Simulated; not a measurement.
# Iron, beta-Sn type under LDA: from relaxation to bulk modulus, part 2 of 2

Aim: take iron in the beta-Sn type structure, relax it, solve it on a dense k-mesh, switch on spin-orbit coupling, then scale the cell to 7 volumes from 88 to 112 % of the relaxed one and try a fit of the equation of state. The k-meshes are 14×14×10 for the relaxation; 26×26×24 for the dense run; 16×16×15 for spin-orbit coupling; 18×18×17 for the volumes.

DFT, LDA (PW92), plane waves (420 eV) with PAW, scalar-relativistic. Earlier steps stand in the parts before.

## (3) The energy on a finer k-mesh

The input, input.yaml:

```yaml
crystal:
  lattice:
    - [-2.7847134958, 2.7837680584, 1.1882236623]
    - [2.7837680584, -2.7847134958, 1.1882236623]
    - [1.4784430664, 1.4784430664, -1.1899552327]
  atoms:
    - { symbol: Fe, position: [0.9999854185, 1.45815e-05, 0.0] }
    - { symbol: Fe, position: [0.7500145815, 0.2499854185, 0.5] }
hamiltonian:
  xc: lda
  pseudopotentials:
    kind: paw
    paw:
      Fe: "pseudopotentials/Fe.paw"
basis:
  ecutwfc: 420
  fft_grid_basis: typed
kpoints:
  mp_grid: { grid: [26, 26, 24], shift: [0, 0, 0] }
magnetization:
  spin_polarized: false
scf:
  occupations: { method: fermi_dirac, width: 0.1 }
output:
  write_density: true
  write_potential: true
  elf: true
  volumetric_format: npy
```

Launch:

```sh
> dft run input.yaml --threads 2 --pin off --max-ram 5120MiB --backend cpu --events-out ev --progress --plain --runs-dir out
```

Output (excerpt; [...] marks lines left out):

```text
Warning: <dir> the record states the generating functional pbe (its physics header spells it `PBE`), which answers neither for hamiltonian.xc's functional nor for the lda family's — results may be inconsistent (PPs are generated against a specific XC)
Warning: RAYON_NUM_THREADS=2 ignored (pool sized by the plan → 2); use --threads N
[...]
Pseudopotentials: kind: paw
Pseudopotential: Fe, paw, valence charge 16, recommended cutoff 420 eV (normal), <dir>
Functional definition: SPW92
[...]
Crystal: 2 atoms, lattice volume = 19.558 Å³
Basis set: ecut = 420 eV, 365 PW (Γ)
[...]
SCF iter   6: F=-8839.765408 eV  HF=-8839.765408 eV  |F-HF|=1.88e-8  |Δ(HF+E_count)|=   7.71e-8  Δρ=1.74e-5  dr2=2.04e-8  ethr=3.13e-10  ⟨swp⟩=2.3  Hψ=268862  notcnv=0
[...]
SCF converged after 6 iterations
Free energy (F): -8839.765408 eV
[...]
E sigma→0 (E₀):  -8839.707895 eV
Entropy (-TS):   -0.115025 eV (-57.513 meV/atom)
Fermi energy:    21.753847 eV
[...]
--- Band table (eV; the first three rows and the last of 4227) ---
  k-point 0: bands = ["-64.7314", "-64.5655", "-31.5357", "-30.8617", "-30.7811", "-30.7752", "-30.7227", "-30.7166", "12.5416", "16.6273", "19.4425", "19.9089", "20.3636", "20.3720", "20.7221", "20.7499", "21.8126", "21.8299", "21.8896", "22.8965"]
[...]
```

Run time: 43 s. Hardware: 2 threads of Intel Xeon Platinum 8488C (Sapphire Rapids), shared host; peak memory 1.6 GiB.

Axes a, b and c in the maps are those of this run's conventional cell (a, b, c = 2.376, 4.180, 7.875 Å).

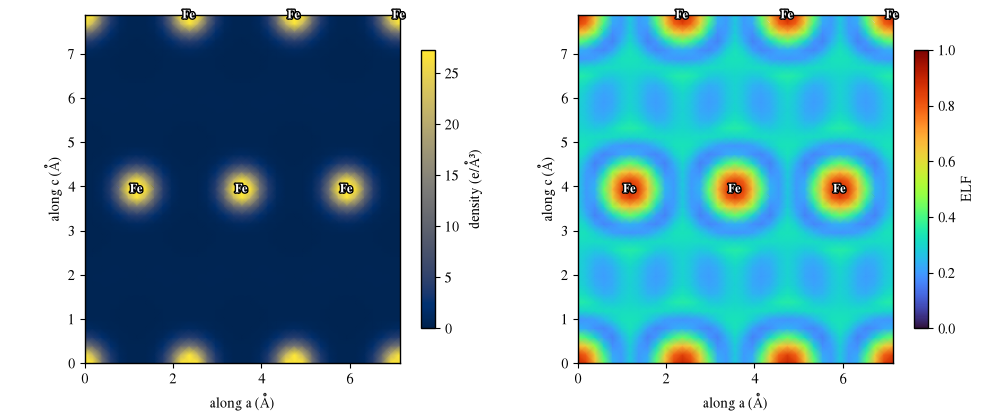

Density (left) and ELF (right) in a lattice plane of the grid's cell (edges 2.38 and 7.88 Å, at 0.000 of the third edge), which holds Fe. Only atoms in the plane are labelled; the density scale stops at 27.27 e/Å³. Both are smooth fields of the valence electrons: close to the nuclei they are not physical.

## (4) With spin-orbit coupling

Edit input.yaml of step 3 so:

```diff
@@ -11,3 +11,3 @@
   pseudopotentials:
-    kind: paw
+    kind: paw_fr
     paw:
@@ -18,5 +18,6 @@
 kpoints:
-  mp_grid: { grid: [26, 26, 24], shift: [0, 0, 0] }
+  mp_grid: { grid: [16, 16, 15], shift: [0, 0, 0] }
 magnetization:
-  spin_polarized: false
+  noncollinear: true
+  spin_orbit: true
 scf:
```

Launch:

```sh
> dft run input.yaml --threads 2 --pin off --max-ram 5120MiB --backend cpu --events-out ev --progress --plain --runs-dir out
```

Output (excerpt; [...] marks lines left out):

```text
Warning: <dir> the record states the generating functional pbe (its physics header spells it `PBE`), which answers neither for hamiltonian.xc's functional nor for the lda family's — results may be inconsistent (PPs are generated against a specific XC)
Warning: RAYON_NUM_THREADS=2 ignored (pool sized by the plan → 2); use --threads N
[...]
Pseudopotentials: kind: paw_fr
Pseudopotential: Fe, paw_fr, valence charge 16, recommended cutoff 420 eV (normal), <dir>
Functional definition: SPW92
[...]
SCF converged after 8 iterations
Magnetization: |M| = 0.0000 μB,  M = (+0.0000, +0.0000, +0.0000) μB
Absolute magnetization: 0.0000 μB (∫|m|)
  site 0: m = (+0.0000, +0.0000, +0.0000) μB, |m| = 0.0000 μB  (R = 0.95 Å)
  site 1: m = (+0.0000, +0.0000, +0.0000) μB, |m| = 0.0000 μB  (R = 0.95 Å)
Free energy (F): -8840.146781 eV
[...]
E sigma→0 (E₀):  -8840.089489 eV
Entropy (-TS):   -0.114585 eV (-57.292 meV/atom)
Fermi energy:    21.755817 eV
[...]
--- Band table (eV; the first three rows and the last of 1025) ---
[...]
```

It took 67 s on 2 threads of Intel Xeon Platinum 8488C (Sapphire Rapids), shared host; peak memory 1.4 GiB.

With and without spin-orbit coupling:

```tsv
	scalar-relativistic	with spin-orbit coupling
k-mesh	26×26×24	16×16×15
gap on the mesh	none (levels filled in part)	none (levels filled in part)
```

The meshes differ, so small differences between the columns need not come from spin-orbit coupling.

Axes a, b and c in the maps are those of this run's conventional cell (a, b, c = 2.376, 4.180, 7.875 Å).

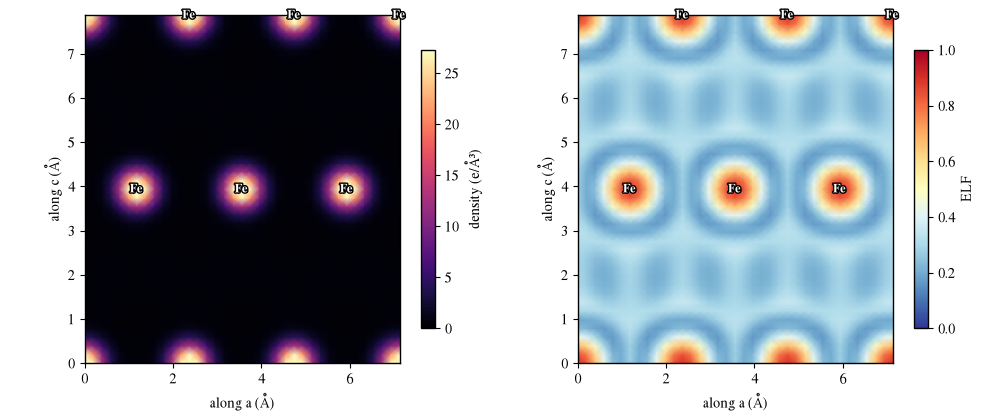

Density (left) and ELF (right) in a lattice plane of the grid's cell (edges 2.38 and 7.88 Å, at 0.000 of the third edge), which holds Fe. Only atoms in the plane are labelled; the density scale stops at 27.27 e/Å³. Both are smooth fields of the valence electrons: close to the nuclei they are not physical.

## (5) At 88 % of the relaxed volume

The input, input.yaml:

```yaml
crystal:
  lattice:
    - [-2.668546308, 2.6676403105, 1.1386556901]
    - [2.6676403105, -2.668546308, 1.1386556901]
    - [1.4167682932, 1.4167682932, -1.1403150262]
  atoms:
    - { symbol: Fe, position: [0.9999854185, 1.45815e-05, 0.0] }
    - { symbol: Fe, position: [0.7500145815, 0.2499854185, 0.5] }
hamiltonian:
  xc: lda
  pseudopotentials:
    kind: paw
    paw:
      Fe: "pseudopotentials/Fe.paw"
basis:
  ecutwfc: 420
  fft_grid_basis: typed
kpoints:
  mp_grid: { grid: [18, 18, 17], shift: [0, 0, 0] }
magnetization:
  spin_polarized: false
scf:
  occupations: { method: fermi_dirac, width: 0.1 }
  lower_state_search: "off"
output:
  stress: true
```

Launch:

```sh
> dft run input.yaml --threads 2 --pin off --max-ram 5120MiB --backend cpu --events-out ev --progress --plain --runs-dir out
```

Output (excerpt; [...] marks lines left out):

```text
Warning: <dir> the record states the generating functional pbe (its physics header spells it `PBE`), which answers neither for hamiltonian.xc's functional nor for the lda family's — results may be inconsistent (PPs are generated against a specific XC)
Warning: RAYON_NUM_THREADS=2 ignored (pool sized by the plan → 2); use --threads N
[...]
Pseudopotentials: kind: paw
Pseudopotential: Fe, paw, valence charge 16, recommended cutoff 420 eV (normal), <dir>
Functional definition: SPW92
[...]
Crystal: 2 atoms, lattice volume = 17.211 Å³
Basis set: ecut = 420 eV, 341 PW (Γ)
[...]
SCF iter   6: F=-8839.400930 eV  HF=-8839.400930 eV  |F-HF|=1.75e-8  |Δ(HF+E_count)|=   3.41e-8  Δρ=1.46e-5  dr2=1.98e-8  ethr=3.13e-10  ⟨swp⟩=3.7  Hψ=131718  notcnv=0
[...]
SCF converged after 6 iterations
Free energy (F): -8839.400930 eV
[...]
E sigma→0 (E₀):  -8839.352252 eV
Entropy (-TS):   -0.097356 eV (-48.678 meV/atom)
Fermi energy:    25.316895 eV
[...]
--- Stress (GPa, compression-positive) ---
       56.993128      -0.506715       0.250314
       -0.506715      56.993128       0.250314
        0.250314       0.250314      53.908486
  P = ⅓ Tr σ = 55.9649 GPa (559.649 kbar)
```

Wall time 11 s (2 threads of Intel Xeon Platinum 8488C (Sapphire Rapids), shared host); peak memory 0.75 GiB.

## (6) At 92 % of the relaxed volume

Edit input.yaml of step 5 so:

```diff
@@ -2,5 +2,5 @@
   lattice:
-    - [-2.668546308, 2.6676403105, 1.1386556901]
-    - [2.6676403105, -2.668546308, 1.1386556901]
-    - [1.4167682932, 1.4167682932, -1.1403150262]
+    - [-2.7083812302, 2.7074617084, 1.155653057]
+    - [2.7074617084, -2.7083812302, 1.155653057]
+    - [1.4379172066, 1.4379172066, -1.157337163]
   atoms:
```

Launch:

```sh
> dft run input.yaml --threads 2 --pin off --max-ram 5120MiB --backend cpu --events-out ev --progress --plain --runs-dir out
```

Output (excerpt; [...] marks lines left out):

```text
Warning: <dir> the record states the generating functional pbe (its physics header spells it `PBE`), which answers neither for hamiltonian.xc's functional nor for the lda family's — results may be inconsistent (PPs are generated against a specific XC)
Warning: RAYON_NUM_THREADS=2 ignored (pool sized by the plan → 2); use --threads N
[...]
Pseudopotentials: kind: paw
Pseudopotential: Fe, paw, valence charge 16, recommended cutoff 420 eV (normal), <dir>
Functional definition: SPW92
[...]
Crystal: 2 atoms, lattice volume = 17.994 Å³
Basis set: ecut = 420 eV, 345 PW (Γ)
[...]
SCF iter   6: F=-8839.616077 eV  HF=-8839.616077 eV  |F-HF|=1.36e-8  |Δ(HF+E_count)|=   6.83e-8  Δρ=1.45e-5  dr2=1.66e-8  ethr=3.13e-10  ⟨swp⟩=3.6  Hψ=128315  notcnv=0
[...]
SCF converged after 6 iterations
Free energy (F): -8839.616077 eV
[...]
E sigma→0 (E₀):  -8839.564358 eV
Entropy (-TS):   -0.103438 eV (-51.719 meV/atom)
Fermi energy:    24.028643 eV
[...]
--- Stress (GPa, compression-positive) ---
       33.590841      -0.355631       0.219134
       -0.355631      33.590841       0.219134
        0.219134       0.219134      31.859351
  P = ⅓ Tr σ = 33.0137 GPa (330.137 kbar)
```

Wall time 11 s (2 threads of Intel Xeon Platinum 8488C (Sapphire Rapids), shared host); peak memory 0.76 GiB.

## (7) At 96 % of the relaxed volume

Edit input.yaml of step 6 so:

```diff
@@ -2,5 +2,5 @@
   lattice:
-    - [-2.7083812302, 2.7074617084, 1.155653057]
-    - [2.7074617084, -2.7083812302, 1.155653057]
-    - [1.4379172066, 1.4379172066, -1.157337163]
+    - [-2.7470776188, 2.7461449591, 1.1721646172]
+    - [2.7461449591, -2.7470776188, 1.1721646172]
+    - [1.4584616567, 1.4584616567, -1.1738727851]
   atoms:
```

Launch:

```sh
> dft run input.yaml --threads 2 --pin off --max-ram 5120MiB --backend cpu --events-out ev --progress --plain --runs-dir out
```

Output (excerpt; [...] marks lines left out):

```text
Warning: <dir> the record states the generating functional pbe (its physics header spells it `PBE`), which answers neither for hamiltonian.xc's functional nor for the lda family's — results may be inconsistent (PPs are generated against a specific XC)
Warning: RAYON_NUM_THREADS=2 ignored (pool sized by the plan → 2); use --threads N
[...]
Pseudopotentials: kind: paw
Pseudopotential: Fe, paw, valence charge 16, recommended cutoff 420 eV (normal), <dir>
Functional definition: SPW92
[...]
Crystal: 2 atoms, lattice volume = 18.776 Å³
Basis set: ecut = 420 eV, 361 PW (Γ)
[...]
SCF iter   6: F=-8839.730755 eV  HF=-8839.730755 eV  |F-HF|=1.16e-8  |Δ(HF+E_count)|=   6.36e-8  Δρ=1.47e-5  dr2=1.40e-8  ethr=3.13e-10  ⟨swp⟩=4.9  Hψ=122189  notcnv=0
[...]
SCF converged after 6 iterations
Free energy (F): -8839.730755 eV
[...]
E sigma→0 (E₀):  -8839.675934 eV
Entropy (-TS):   -0.109642 eV (-54.821 meV/atom)
Fermi energy:    22.845052 eV
[...]
--- Stress (GPa, compression-positive) ---
       14.843485      -0.230587       0.192247
       -0.230587      14.843485       0.192247
        0.192247       0.192247      14.239772
  P = ⅓ Tr σ = 14.6422 GPa (146.422 kbar)
```

It took 11 s on 2 threads of Intel Xeon Platinum 8488C (Sapphire Rapids), shared host; peak memory 0.78 GiB.

## (8) At 100 % of the relaxed volume

Edit input.yaml of step 7 so:

```diff
@@ -2,5 +2,5 @@
   lattice:
-    - [-2.7470776188, 2.7461449591, 1.1721646172]
-    - [2.7461449591, -2.7470776188, 1.1721646172]
-    - [1.4584616567, 1.4584616567, -1.1738727851]
+    - [-2.7847134958, 2.7837680584, 1.1882236623]
+    - [2.7837680584, -2.7847134958, 1.1882236623]
+    - [1.4784430664, 1.4784430664, -1.1899552327]
   atoms:
```

Launch:

```sh
> dft run input.yaml --threads 2 --pin off --max-ram 5120MiB --backend cpu --events-out ev --progress --plain --runs-dir out
```

Output (excerpt; [...] marks lines left out):

```text
Warning: <dir> the record states the generating functional pbe (its physics header spells it `PBE`), which answers neither for hamiltonian.xc's functional nor for the lda family's — results may be inconsistent (PPs are generated against a specific XC)
Warning: RAYON_NUM_THREADS=2 ignored (pool sized by the plan → 2); use --threads N
[...]
Pseudopotentials: kind: paw
Pseudopotential: Fe, paw, valence charge 16, recommended cutoff 420 eV (normal), <dir>
Functional definition: SPW92
[...]
Crystal: 2 atoms, lattice volume = 19.558 Å³
Basis set: ecut = 420 eV, 365 PW (Γ)
[...]
SCF iter   6: F=-8839.765002 eV  HF=-8839.765002 eV  |F-HF|=1.60e-8  |Δ(HF+E_count)|=   5.78e-8  Δρ=1.67e-5  dr2=1.73e-8  ethr=3.13e-10  ⟨swp⟩=3.9  Hψ=132675  notcnv=0
[...]
SCF converged after 6 iterations
Free energy (F): -8839.765002 eV
[...]
E sigma→0 (E₀):  -8839.707017 eV
Entropy (-TS):   -0.115970 eV (-57.985 meV/atom)
Fermi energy:    21.754084 eV
[...]
--- Stress (GPa, compression-positive) ---
       -0.179393      -0.123559       0.168582
       -0.123559      -0.179393       0.168582
        0.168582       0.168582       0.152210
  P = ⅓ Tr σ = -0.0689 GPa (-0.689 kbar)
```

It took 12 s on 2 threads of Intel Xeon Platinum 8488C (Sapphire Rapids), shared host; peak memory 0.8 GiB.

## (9) At 104 % of the relaxed volume

Edit input.yaml of step 8 so:

```diff
@@ -2,5 +2,5 @@
   lattice:
-    - [-2.7847134958, 2.7837680584, 1.1882236623]
-    - [2.7837680584, -2.7847134958, 1.1882236623]
-    - [1.4784430664, 1.4784430664, -1.1899552327]
+    - [-2.8213586652, 2.8204007864, 1.2038599773]
+    - [2.8204007864, -2.8213586652, 1.2038599773]
+    - [1.4978984958, 1.4978984958, -1.2056143341]
   atoms:
@@ -26 +26,5 @@
   stress: true
+  write_density: true
+  write_potential: true
+  elf: true
+  volumetric_format: npy
```

Launch:

```sh
> dft run input.yaml --threads 2 --pin off --max-ram 5120MiB --backend cpu --events-out ev --progress --plain --runs-dir out
```

Output (excerpt; [...] marks lines left out):

```text
Warning: <dir> the record states the generating functional pbe (its physics header spells it `PBE`), which answers neither for hamiltonian.xc's functional nor for the lda family's — results may be inconsistent (PPs are generated against a specific XC)
Warning: RAYON_NUM_THREADS=2 ignored (pool sized by the plan → 2); use --threads N
[...]
Pseudopotentials: kind: paw
Pseudopotential: Fe, paw, valence charge 16, recommended cutoff 420 eV (normal), <dir>
Functional definition: SPW92
[...]
Crystal: 2 atoms, lattice volume = 20.341 Å³
Basis set: ecut = 420 eV, 375 PW (Γ)
[...]
Free energy (F): -8839.734849 eV
[...]
E sigma→0 (E₀):  -8839.673635 eV
Entropy (-TS):   -0.122427 eV (-61.214 meV/atom)
Fermi energy:    20.745478 eV
[...]
--- Stress (GPa, compression-positive) ---
      -12.212303      -0.032871       0.147999
       -0.032871     -12.212303       0.147999
        0.147999       0.147999     -11.103626
  P = ⅓ Tr σ = -11.8427 GPa (-118.427 kbar)
--- Band table (eV; the first three rows and the last of 1459) ---
  k-point 0: bands = ["-65.6763", "-65.5346", "-32.4390", "-31.8454", "-31.7746", "-31.7692", "-31.7220", "-31.7174", "11.7535", "15.8426", "18.5592", "19.0032", "19.4320", "19.4416", "19.7690", "19.7980", "20.8020", "20.8174", "20.8747", "21.8243"]
[...]
```

It took 17 s on 2 threads of Intel Xeon Platinum 8488C (Sapphire Rapids), shared host; peak memory 0.8 GiB.

## (10) At 108 % of the relaxed volume

Edit input.yaml of step 9 so:

```diff
@@ -2,5 +2,5 @@
   lattice:
-    - [-2.8213586652, 2.8204007864, 1.2038599773]
-    - [2.8204007864, -2.8213586652, 1.2038599773]
-    - [1.4978984958, 1.4978984958, -1.2056143341]
+    - [-2.8570758577, 2.8561058526, 1.2191003291]
+    - [2.8561058526, -2.8570758577, 1.2191003291]
+    - [1.5168612493, 1.5168612493, -1.2208768953]
   atoms:
```

Launch:

```sh
> dft run input.yaml --threads 2 --pin off --max-ram 5120MiB --backend cpu --events-out ev --progress --plain --runs-dir out
```

Output (excerpt; [...] marks lines left out):

```text
Warning: <dir> the record states the generating functional pbe (its physics header spells it `PBE`), which answers neither for hamiltonian.xc's functional nor for the lda family's — results may be inconsistent (PPs are generated against a specific XC)
Warning: RAYON_NUM_THREADS=2 ignored (pool sized by the plan → 2); use --threads N
[...]
Pseudopotentials: kind: paw
Pseudopotential: Fe, paw, valence charge 16, recommended cutoff 420 eV (normal), <dir>
Functional definition: SPW92
[...]
Crystal: 2 atoms, lattice volume = 21.123 Å³
Basis set: ecut = 420 eV, 395 PW (Γ)
[...]
Free energy (F): -8839.653175 eV
[...]
E sigma→0 (E₀):  -8839.588665 eV
Entropy (-TS):   -0.129021 eV (-64.511 meV/atom)
Fermi energy:    19.810402 eV
[...]
--- Stress (GPa, compression-positive) ---
      -21.836138       0.041272       0.129918
        0.041272     -21.836138       0.129918
        0.129918       0.129918     -20.086701
  P = ⅓ Tr σ = -21.2530 GPa (-212.530 kbar)
--- Band table (eV; the first three rows and the last of 1459) ---
  k-point 0: bands = ["-66.5557", "-66.4343", "-33.2821", "-32.7576", "-32.6953", "-32.6905", "-32.6476", "-32.6443", "11.0308", "15.1146", "17.7378", "18.1608", "18.5661", "18.5770", "18.8838", "18.9136", "19.8717", "19.8780", "19.9330", "20.8303"]
[...]
```

It took 18 s on 2 threads of Intel Xeon Platinum 8488C (Sapphire Rapids), shared host; peak memory 0.82 GiB.

## (11) At 112 % of the relaxed volume

Edit input.yaml of step 10 so:

```diff
@@ -2,5 +2,5 @@
   lattice:
-    - [-2.8570758577, 2.8561058526, 1.2191003291]
-    - [2.8561058526, -2.8570758577, 1.2191003291]
-    - [1.5168612493, 1.5168612493, -1.2208768953]
+    - [-2.8919216805, 2.8909398448, 1.2339688717]
+    - [2.8909398448, -2.8919216805, 1.2339688717]
+    - [1.5353613805, 1.5353613805, -1.2357671054]
   atoms:
```

Launch:

```sh
> dft run input.yaml --threads 2 --pin off --max-ram 5120MiB --backend cpu --events-out ev --progress --plain --runs-dir out
```

Output (excerpt; [...] marks lines left out):

```text
Warning: <dir> the record states the generating functional pbe (its physics header spells it `PBE`), which answers neither for hamiltonian.xc's functional nor for the lda family's — results may be inconsistent (PPs are generated against a specific XC)
Warning: RAYON_NUM_THREADS=2 ignored (pool sized by the plan → 2); use --threads N
[...]
Pseudopotentials: kind: paw
Pseudopotential: Fe, paw, valence charge 16, recommended cutoff 420 eV (normal), <dir>
Functional definition: SPW92
[...]
Crystal: 2 atoms, lattice volume = 21.905 Å³
Basis set: ecut = 420 eV, 419 PW (Γ)
[...]
Free energy (F): -8839.530391 eV
[...]
E sigma→0 (E₀):  -8839.462510 eV
Entropy (-TS):   -0.135762 eV (-67.881 meV/atom)
Fermi energy:    18.941264 eV
[...]
--- Stress (GPa, compression-positive) ---
      -29.507420       0.103351       0.114554
        0.103351     -29.507420       0.114554
        0.114555       0.114555     -27.235588
  P = ⅓ Tr σ = -28.7501 GPa (-287.501 kbar)
--- Band table (eV; the first three rows and the last of 1459) ---
  k-point 0: bands = ["-67.3753", "-67.2708", "-34.0701", "-33.6050", "-33.5501", "-33.5456", "-33.5068", "-33.5045", "10.3658", "14.4373", "16.9724", "17.3761", "17.7597", "17.7719", "18.0601", "18.0903", "19.0046", "19.0127", "19.0574", "19.9070"]
[...]
```

Run time: 20 s. Hardware: 2 threads of Intel Xeon Platinum 8488C (Sapphire Rapids), shared host; peak memory 0.82 GiB.

## (12) The equation of state

The cell was scaled evenly, with its shape and the fractional positions fixed.

```tsv
V (Å³/atom)	E − E₀ (meV/atom)	P from the stress (GPa)	P from the fit (GPa)
8.606	177.4	55.96	55.43
8.997	71.3	33.01	32.37
9.388	15.6	14.64	13.98
9.779	0.0	-0.07	-0.72
10.170	16.7	-11.84	-12.49
10.561	59.2	-21.25	-21.94
10.953	122.3	-28.75	-29.50
```

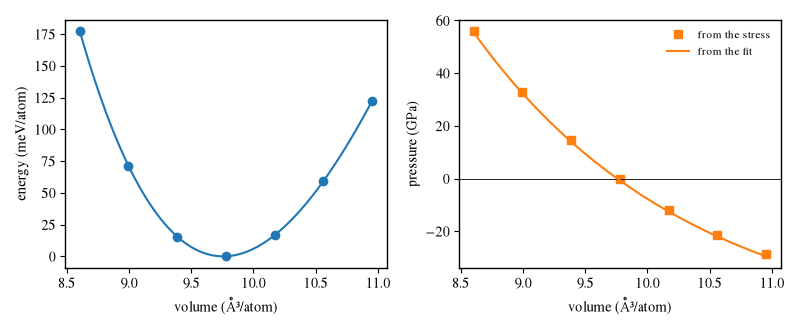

Energy and pressure against volume; the lines are the Birch-Murnaghan fit.

A third-order Birch-Murnaghan fit gives V₀ = 9.758 Å³/atom, B₀ = 331 GPa and B₀′ = 4.5; it misses no point by more than 0.04 meV/atom.

The fit is made to E(σ → 0), while the stress belongs to the free energy F; that is one source of the offset between the two pressures.

## (13) What came out

The summary covers parts 1 to 2.

| quantity | value |
| --- | --- |
| space group (spins left aside) | Fddd (No. 70) |
| conventional cell | a = 2.376 Å, b = 4.180 Å, c = 7.875 Å |
| volume | 9.779 Å³/atom |
| shortest distance | 2.307 Å |
| gap on the mesh | none (levels filled in part) |
| relative to bcc, ferromagnetic | +87 meV/atom |
| V₀, B₀, B₀′ | 9.758 Å³/atom, 331 GPa, 4.5 |

What this shows: The relaxation shrank the cell by 20.9 % in volume. What began as beta-Sn type has relaxed into Fddd. What follows belongs to that structure, not to the type named at the start. The mesh has less symmetry than the lattice, which may have let the distortion in. It lies 87 meV/atom above the element's reference form at the same level (bcc, ferromagnetic, from a run of its own); part of this is magnetic energy, as this run has no moments. Levels at the Fermi energy are filled in part, as in a metal. Totals with and without spin-orbit coupling (-0.19 eV/atom apart) can't be read as binding, since the two-component data shift the zero of energy. The fitted modulus is 331 GPa, among the stiffest elements; letting shape and positions relax at each volume could only lower it.
